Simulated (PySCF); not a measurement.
# Run report: KLi, single-point calculation

- system: KLi (Lithium Potassium)
- method: CAM-B3LYP/def2-TZVP, RKS (PySCF 2.14.0)

A bond length was changed on purpose from its optimised value.

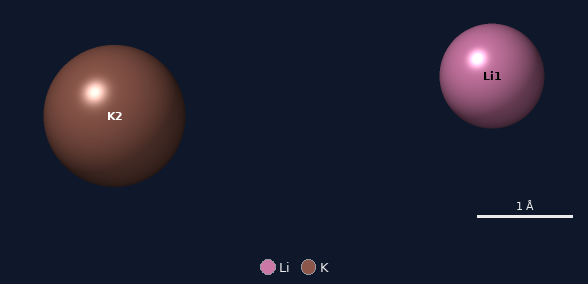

Fig. 1: The input geometry (ball-and-stick view, seen at a tilt; atoms are numbered from 1 in the order of the input). Sticks are drawn by distance; a stretched bond gets none, so the picture shows separate pieces.

Input (calc.py)
```python
from pyscf import gto, dft

system = gto.M(
    atom='Li 0.000000 0.000000 -0.981000; K 0.000000 0.000000 3.270000',
    verbose=3,
    max_memory=1860,
    basis='def2-tzvp',
    spin=0,
)

myscf = dft.RKS(system)
myscf.xc = 'cam-b3lyp'
myscf.grids.level = 5
myscf.conv_tol = 1e-10
myscf.kernel()
if not myscf.converged:
    myscf = myscf.newton().run(myscf.mo_coeff, myscf.mo_occ)

energy = myscf.e_tot
print('E = %.10f Eh' % energy)
```

Machine: 1 thread of AMD EPYC (Zen 5), 16 GiB of memory available, shared host.

Launched with:
```bash
OMP_NUM_THREADS=1 python calc.py
```

The program's output
```
converged SCF energy = -607.415965551185
E = -607.4159655512 Eh
```

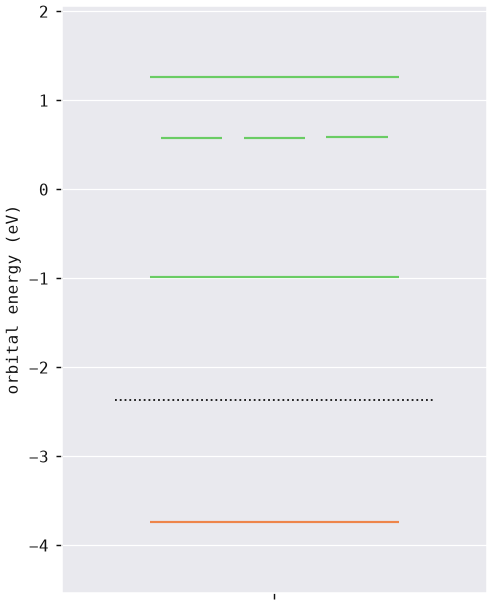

Fig. 2: Orbital energies near the frontier; the dotted line parts filled from empty levels, and levels within 0.02 eV of each other stand side by side. Highest filled −3.74 eV, lowest empty −0.99 eV, 2.75 eV apart.

Summary

| quantity | value |
| --- | --- |
| outcome | converged |
| total energy | −607.415966 hartree |
| basis functions | 47 |
| HOMO | −3.74 eV |
| LUMO | −0.99 eV |
| dipole moment | 3.92 D |
| wall time | 1.6 s |
| peak memory | 0.24 GiB |
